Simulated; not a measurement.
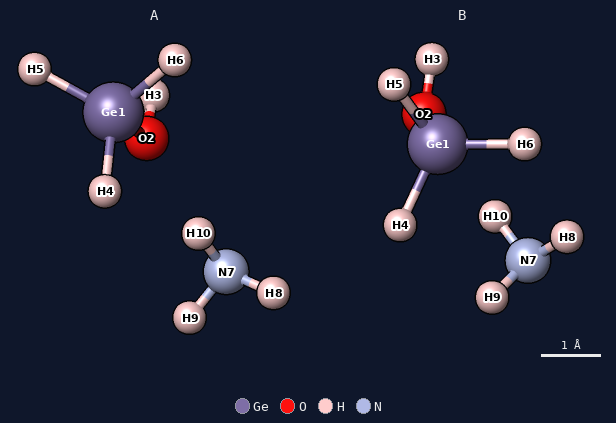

Two geometries of GeNH₇O, drawn at one scale. One is the start of a relaxation, the other its converged end. Style: ball-and-stick. Shown from a free direction.

Level of theory: RKS PBE0-D4/def2-SVPD. (no spin polarisation; force threshold 0.03 eV/Å; at most 50 steps)

Q: Which of the two is the end point?

A: Structure A is the relaxed one. The run was meant to prepare an end point of a later path (reaction) calculation, from a guessed geometry; whether the relaxed structure still is that end point isn't judged here. The largest move after the best rigid fit is that of H6, 1.83 Å. By element the largest moves are H 1.83 Å, O 0.92 Å, N 0.86 Å, Ge 0.85 Å. Some distances before and after: N7–H10 1.034 → 1.020 Å, Ge1–O2 1.783 → 1.797 Å, Ge1–H5 1.545 → 1.539 Å. Bond angles that change, for instance: H8–N7–H9 109.4° → 106.7°, O2–Ge1–H4 106.1° → 103.6°, O2–Ge1–H5 107.0° → 109.3°. After 32 accepted moves (37 points after the start) the energy has fallen by 0.112 eV. The largest force component goes from 0.64 to 0.022 eV/Å. The line search rejected the trial steps at points 6, 7, 15, 21, 27 of the run, counted from 0. The forces were under the threshold at step 19 (counted from 0), but the run went on from there.

Limits of the set-up: the start holds two separate molecules, 2.2 Å apart at their closest, whose relative position is a soft coordinate.

Run time: the PBE0-D4/def2-SVPD relaxation behind this (10 atoms in its input) took 76 s (wall time) on 4 threads of Intel Xeon at 2.6 GHz (Ice Lake), with a peak memory of 0.41 GiB. The command was `dft run input.yaml --threads 4 --pin off --max-ram 5120MiB --backend cpu --events-out ev --progress --plain --runs-dir out`. The host was shared, and the program was a development build.
